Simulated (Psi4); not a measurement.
## Single-point calculation, with input and output: CuF

- system: CuF, SMILES [F][Cu]
- method: PBE0/def2-SVP, RKS (Psi4 1.11)

The geometry comes from this level: PBE0-D4/def2-TZVP.

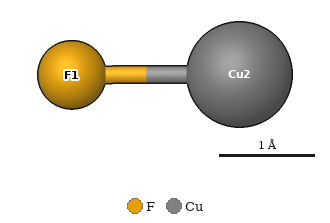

Fig. 1: The structure as given in the input (ball-and-stick view, seen on its broad side; atoms are numbered from 1 in the order of the input). Sticks mark near contacts. Bond lengths as drawn: Cu–F 1.76 Å.

**Key numbers**

| quantity | value |
| --- | --- |
| outcome | converged |
| total energy | −1737.296012 hartree |
| basis functions | 45 |
| HOMO | −6.67 eV |
| LUMO | −2.46 eV |
| dipole moment | 5.22 D |
| hardware | 1 thread of Intel Xeon (Granite Rapids), 12 GiB of memory available, shared host |
| wall time | 2.7 s |
| peak memory | 0.34 GiB |

**Notes**

These settings are looser than, or depart from, a standard set-up, so the numbers are not reference values for this system. Further notes kept with the run: Coulomb fitting set used for exchange.

**Input (cuf.dat)**
```
memory 1600 mb

molecule molecule1 {
  F      0.751010    -0.268940     0.377080
  Cu    -0.751010     0.268940    -0.377080
  units angstrom
  symmetry c1
}

set {
  basis                def2-SVP
  puream               true
  scf_type             df
  dft_radial_points    99
  dft_spherical_points 590
  df_basis_scf         def2-universal-jfit
}

result, w = energy('pbe0', return_wfn=True)
print_variables()
```

Launched with:
```bash
psi4 cuf.dat cuf.out -n 1
```

**Output**
```
Psi4 1.11 release

   => Loading Basis Set <=

    Name: DEF2-SVP
    Role: ORBITAL
    Keyword: BASIS

         ---------------------------------------------------------
                                   SCF
                              RKS Reference
                        1 Threads,   1525 MiB Core
         ---------------------------------------------------------

  ==> Geometry <==

    Molecular point group: c1
    Full point group: C_inf_v

    Geometry (in Angstrom), charge = 0, multiplicity = 1:

       Center              X                  Y                   Z               Mass
    ------------   -----------------  -----------------  -----------------  -----------------
         F           -0.000000000000     0.000000000000     1.355474665440    18.998403162730
         CU           0.000000000000    -0.000000000000    -0.409216888458    62.929597720000

  Running in c1 symmetry.

  Rotational constants: A = ************  B =      0.37095  C =      0.37095 [cm^-1]
  Rotational constants: A = ************  B =  11120.89878  C =  11120.89878 [MHz]
  Nuclear repulsion =   78.265944935116750

  Charge       = 0
  Multiplicity = 1
  Electrons    = 38
  Nalpha       = 19
  Nbeta        = 19

  ==> Algorithm <==

  SCF Algorithm Type is DF.
  DIIS enabled.
  MOM disabled.
  Fractional occupation disabled.
  Guess Type is SAD.
  Energy threshold   = 1.00e-06
  Density threshold  = 1.00e-06
  Integral threshold = 1.00e-12

  ==> Primary Basis <==

  Basis Set: DEF2-SVP
    Blend: DEF2-SVP
    Number of shells: 17
    Number of basis functions: 45
    Number of Cartesian functions: 51
    Spherical Harmonics?: true
    Max angular momentum: 3

  ==> DFT Potential <==

   => LibXC <=

    Version 7.1.2

   => Composite Functional: PBE0 <=

    PBE0 Hyb-GGA Exchange-Correlation Functional

    Deriv               =              1
    GGA                 =           TRUE
    Meta                =          FALSE

    Exchange Hybrid     =           TRUE
    MP2 Hybrid          =          FALSE

   => Exchange Functionals <=

    0.7500   Perdew, Burke & Ernzerhof

   => Exact (HF) Exchange <=

    0.2500               HF

   => Correlation Functionals <=

    1.0000   Perdew, Burke & Ernzerhof

   => LibXC Density Thresholds  <==

    XC_HYB_GGA_XC_PBEH:  1.00E-15

   => Molecular Quadrature <=

    Radial Scheme          =       TREUTLER
    Pruning Scheme         =           NONE
    Nuclear Scheme         =       TREUTLER

    Blocking Scheme        =         OCTREE
    BS radius alpha        =              1
    Pruning alpha          =              1
    Radial Points          =             99
    Spherical Points       =            590
    Total Points           =         112525
    Total Blocks           =            935
    Max Points             =            256
    Max Functions          =             45
    Weights Tolerance      =       1.00E-15

   => Loading Basis Set <=

    Name: DEF2-UNIVERSAL-JFIT
    Role: JKFIT
    Keyword: DF_BASIS_SCF

  ==> Integral Setup <==

  DFHelper Memory: AOs need 0.003 GiB; user supplied 1.003 GiB.
  SCF_SUBTYPE=INCORE selected. In-core MEM_DF algorithm will be used.
  Using in-core AOs.

  ==> MemDFJK: Density-Fitted J/K Matrices <==

    J tasked:                   Yes
    K tasked:                   Yes
    wK tasked:                   No
    Memory [MiB]:              1027
    Algorithm:                 Core
    Schwarz Cutoff:           1E-12
    Mask sparsity (%):       0.4938
    Fitting Condition:        1E-10

   => Auxiliary Basis Set <=

  Basis Set: DEF2-UNIVERSAL-JFIT
    Blend: DEF2-UNIVERSAL-JFIT
    Number of shells: 38
    Number of basis functions: 140
    Number of Cartesian functions: 183
    Spherical Harmonics?: true
    Max angular momentum: 4

  Cached 100.0% of DFT collocation blocks in 0.114 [GiB].

  Minimum eigenvalue in the overlap matrix is 5.1514521289E-02.
  Reciprocal condition number of the overlap matrix is 1.9369677882E-02.
    Using symmetric orthogonalization.

  ==> Pre-Iterations <==

  SCF Guess: Superposition of Atomic Densities via on-the-fly atomic UHF (no occupation information).

   -------------------------
    Irrep   Nso     Nmo
   -------------------------
     A         45      45
   -------------------------
    Total      45      45
   -------------------------

  ==> Iterations <==

                           Total Energy        Delta E     RMS |[F,P]|

   @DF-RKS iter SAD: -1734.33424913866452   -1.73433e+03   0.00000e+00
   @DF-RKS iter   1: -1735.36230540723295   -1.02806e+00   4.53300e-02 DIIS/ADIIS
   @DF-RKS iter   2: -1712.84199536885103    2.25203e+01   5.31795e-02 DIIS/ADIIS
   @DF-RKS iter   3: -1736.35113829981469   -2.35091e+01   3.54934e-02 DIIS/ADIIS
   @DF-RKS iter   4: -1736.14470667761589    2.06432e-01   3.91867e-02 DIIS/ADIIS
   @DF-RKS iter   5: -1737.00228030386347   -8.57574e-01   2.11152e-02 DIIS/ADIIS
   @DF-RKS iter   6: -1737.21407487458714   -2.11795e-01   1.13175e-02 DIIS/ADIIS
   @DF-RKS iter   7: -1737.27481559818693   -6.07407e-02   5.78908e-03 DIIS/ADIIS
   @DF-RKS iter   8: -1737.29588997708220   -2.10744e-02   2.01900e-04 DIIS/ADIIS
   @DF-RKS iter   9: -1737.29586407722036    2.58999e-05   5.09376e-04 DIIS/ADIIS
   @DF-RKS iter  10: -1737.29600632990059   -1.42253e-04   3.86253e-05 DIIS
   @DF-RKS iter  11: -1737.29601052493445   -4.19503e-06   4.58605e-05 DIIS
   @DF-RKS iter  12: -1737.29601166986890   -1.14493e-06   6.10956e-06 DIIS
   @DF-RKS iter  13: -1737.29601169110447   -2.12356e-08   1.29988e-07 DIIS
  Energy and wave function converged.

  ==> Post-Iterations <==

   Electrons on quadrature grid:
      Ntotal   =   37.9999993946 ; deviation = -6.054e-07

    Orbital Energies [Eh]
    ---------------------

    Doubly Occupied:

       1A   -322.580143     2A    -38.691878     3A    -33.782938
       4A    -33.781128     5A    -33.781128     6A    -24.633182
       7A     -4.322328     8A     -2.811745     9A     -2.804443
      10A     -2.804443    11A     -1.023454    12A     -0.361686
      13A     -0.329538    14A     -0.329538    15A     -0.283732
      16A     -0.283732    17A     -0.256960    18A     -0.256960
      19A     -0.245100

    Virtual:

      20A     -0.090385    21A      0.086855    22A      0.115943
      23A      0.115943    24A      0.261720    25A      1.045250
      26A      1.045250    27A      1.063468    28A      1.063468
      29A      1.181922    30A      1.369180    31A      1.392737
      32A      1.392737    33A      1.813343    34A      3.222033
      35A      3.222035    36A      3.268678    37A      3.268678
      38A      3.363761    39A      5.819147    40A      5.819147
      41A      5.819503    42A      5.819503    43A      5.824966
      44A      5.824966    45A      5.867969

    Final Occupation by Irrep:
              A
    DOCC [    19 ]
    NA   [    19 ]
    NB   [    19 ]

  @DF-RKS Final Energy: -1737.29601169110447

   => Energetics <=

    Nuclear Repulsion Energy =             78.2659449351167495
    One-Electron Energy =               -2583.3781840877995819
    Two-Electron Energy =                 826.2523541799372424
    DFT Exchange-Correlation Energy =     -58.4361267183587216
    Empirical Dispersion Energy =           0.0000000000000000
    VV10 Nonlocal Energy =                  0.0000000000000000
    Total Energy =                      -1737.2960116911042405

Computation Completed

Properties will be evaluated at   0.000000,   0.000000,   0.000000 [a0]

Properties computed using the SCF density matrix

 Multipole Moments:

 ------------------------------------------------------------------------------------
     Multipole            Electronic (a.u.)      Nuclear  (a.u.)        Total (a.u.)
 ------------------------------------------------------------------------------------

 L = 1.  Multiply by 2.5417464519 to convert [e a0] to [Debye]
 Dipole X            :         -0.0000000           -0.0000000           -0.0000000
 Dipole Y            :         -0.0000000            0.0000000           -0.0000000
 Dipole Z            :         -2.6816357            0.6273555           -2.0542802
 Magnitude           :                                                    2.0542802

 ------------------------------------------------------------------------------------

	total time  =          2 seconds =       0.03 minutes

  Variable Map:
  ----------------------------------------------------------------------------
  "CURRENT ENERGY"              =>   -1737.296011691104
  "CURRENT REFERENCE ENERGY"    =>   -1737.296011691104
  "DD SOLVATION ENERGY"         =>       0.000000000000
  "DFT FUNCTIONAL TOTAL ENERGY" =>   -1737.296011691104
  "DFT TOTAL ENERGY"            =>   -1737.296011691104
  "DFT VV10 ENERGY"             =>       0.000000000000
  "DFT XC ENERGY"               =>     -58.436126718359
  "GRID ELECTRONS ALPHA"        =>      18.999999697289
  "GRID ELECTRONS BETA"         =>      18.999999697289
  "GRID ELECTRONS TOTAL"        =>      37.999999394579
  "NUCLEAR REPULSION ENERGY"    =>      78.265944935117
  "ONE-ELECTRON ENERGY"         =>   -2583.378184087800
  "PCM POLARIZATION ENERGY"     =>       0.000000000000
  "PE ENERGY"                   =>       0.000000000000
  "SCF ITERATION ENERGY"        =>   -1737.296011691104
  "SCF ITERATIONS"              =>      13.000000000000
  "SCF TOTAL ENERGY"            =>   -1737.296011691104
  "TWO-ELECTRON ENERGY"         =>     826.252354179937
  "XC GRID RADIAL POINTS"       =>      99.000000000000
  "XC GRID SPHERICAL POINTS"    =>     590.000000000000
  "XC GRID TOTAL POINTS"        =>  112525.000000000000

  Array Variable Map:
  ----------------------------------------------------------------------------
  "CURRENT DIPOLE"              =>      -0.000000000000 ... -2.054280193517 1 by 3
  "SCF DIPOLE"                  =>      -0.000000000000 ... -2.054280193517 1 by 3
  "SCF TOTAL ENERGIES"          =>   -1734.334249138665 ... -1737.296011691104 1 by 14

    Psi4 run time: 0:00:01.98
```

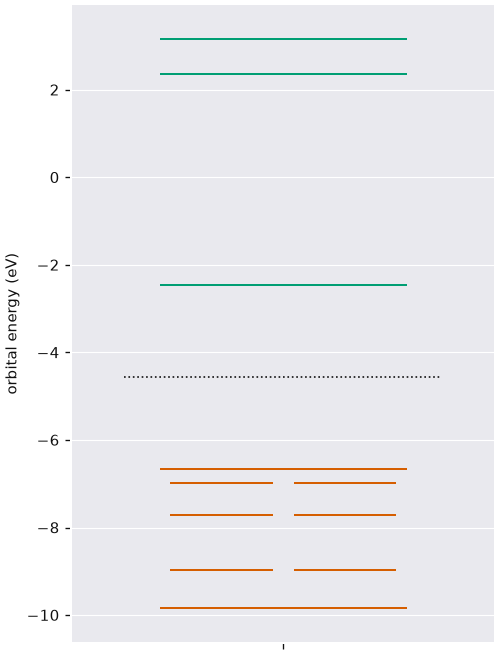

Fig. 2: Orbital energies near the frontier; the dotted line parts filled from empty levels, and levels within 0.02 eV of each other stand side by side. Highest filled −6.67 eV, lowest empty −2.46 eV, 4.21 eV apart.
